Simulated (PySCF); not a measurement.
## Electronic structure of CH$_{7}$NSi$_{2}$ in real space

```yaml
atoms:
  - { symbol: Si, position_ang: [1.2297, -1.3576, 0.0502] }
  - { symbol: C, position_ang: [0.8319, 0.4418, 0.5876] }
  - { symbol: Si, position_ang: [-1.0012, 0.7591, 0.8674] }
  - { symbol: N, position_ang: [0.4779, -1.3208, -1.4969] }
  - { symbol: H, position_ang: [1.3694, 0.6625, 1.5253] }
  - { symbol: H, position_ang: [1.1887, 1.1583, -0.1755] }
  - { symbol: H, position_ang: [-1.2557, 2.0907, 1.5016] }
  - { symbol: H, position_ang: [-1.7357, 0.7241, -0.4371] }
  - { symbol: H, position_ang: [-1.5919, -0.2951, 1.7514] }
  - { symbol: H, position_ang: [0.4677, -2.1384, -2.0980] }
  - { symbol: H, position_ang: [-0.0236, -0.5415, -1.9163] }
```

Geometry: PBE0-D3(BJ)/def2-SVP.

Theory: PBE0/pcSseg-2, SCF density, gas phase, non-relativistic in PySCF.

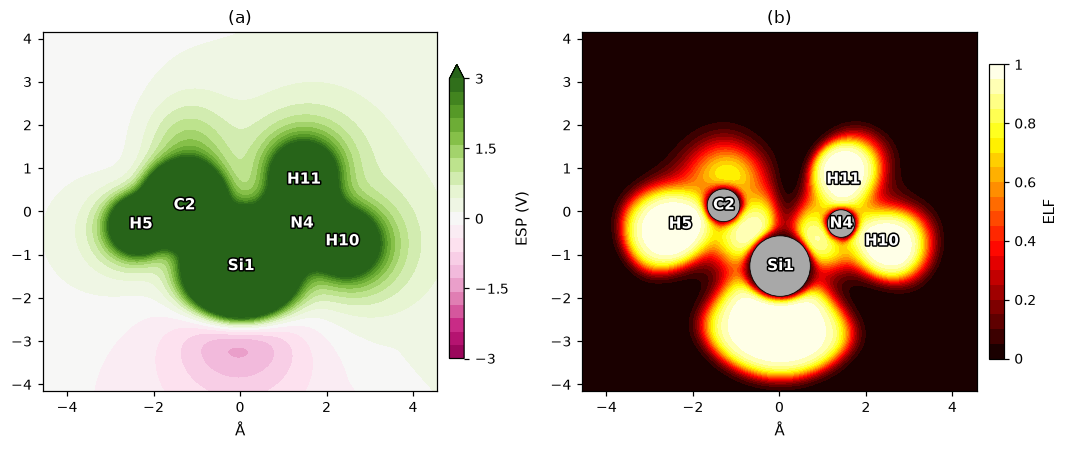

Figure 1. (a) molecular electrostatic potential; (b) ELF on the plane of atoms Si1, N4 and H10. Grey discs cover the atomic cores in the ELF map.

Q: Describe what can be read from this map.

A:
- The section cuts through Si, C, N and H sites.
- Si–N (1.72 Å): the ELF peaks at about 0.90 between the atoms: a shared but strongly polarised pair.
- N–H (1.01 Å): the ELF climbs to about 1 towards the hydrogen, as it does in any bond to H (an ordinary covalent bond to hydrogen).
- C–H (1.10 Å): the ELF climbs to about 1 towards the hydrogen: a covalent bond by its length.
- The ELF also peaks beside Si1, away from the bonds: lone-pair regions.
- In this plane, outside the dense part of the molecule, the potential is most negative (−1.3 V) near Si1.

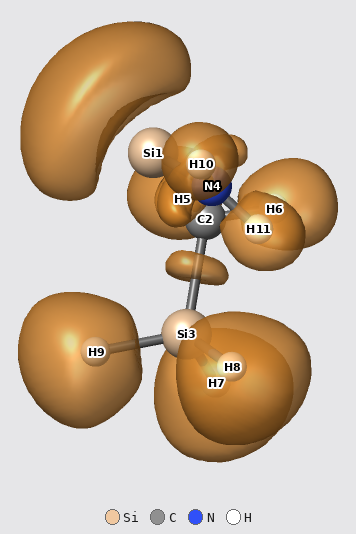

Figure 2. Isosurface of the ELF at 0.85 (orange), seen at an oblique angle. Only the valence region is drawn (cores and ρ < 0.01 e/Å³ removed).

Q: Describe the localisation domains.

A: At this value the surface marks out two regions between bonded C–Si atoms (shared pairs), one region between bonded N–Si atoms (shared pairs), seven regions around hydrogen nuclei and one lobe on Si, pointing away from the bonds (lone pairs).


 C–Si (1.88 Å): the ELF peaks at about 0.95 between the atoms: a shared electron pair.

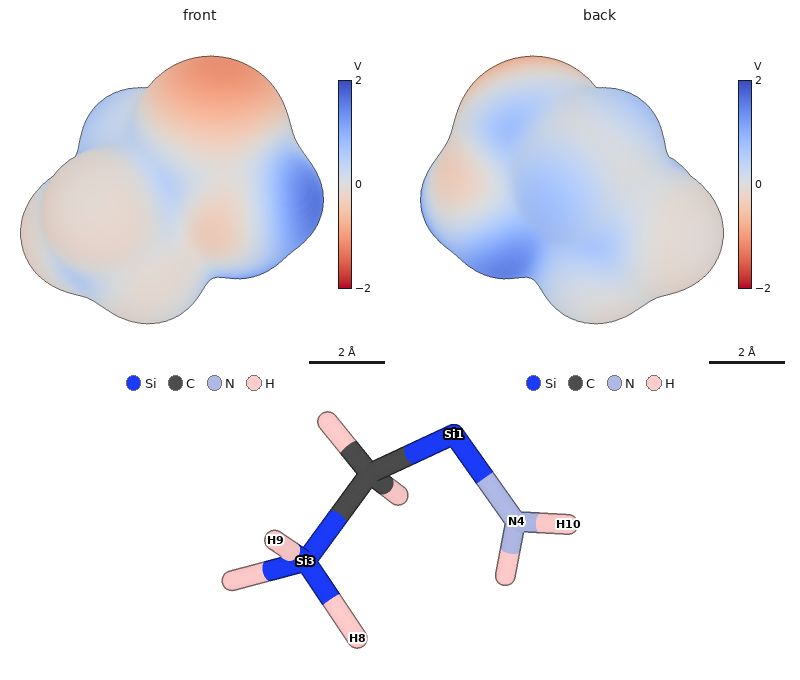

Figure 3. The electrostatic potential painted on the density surface at 0.001 e/bohr³, seen from the front and from behind; red is negative and blue positive. The bare structure is drawn below in the same view.

Q: Describe the electrostatic potential map.

A: The most negative region (about −1.0 V) lies over Si1, the most positive (about +1.5 V) over H10.

Q: What dipole moment does the calculation give?

A: Its dipole moment is 1.68 D.

Run time: the PBE0/pcSseg-2 NMR shielding run behind this (11 atoms in its input) took 23 s on one thread of AMD EPYC 9R45, with a peak memory of 1.1 GiB. The host was shared with other jobs, which can slow a run.
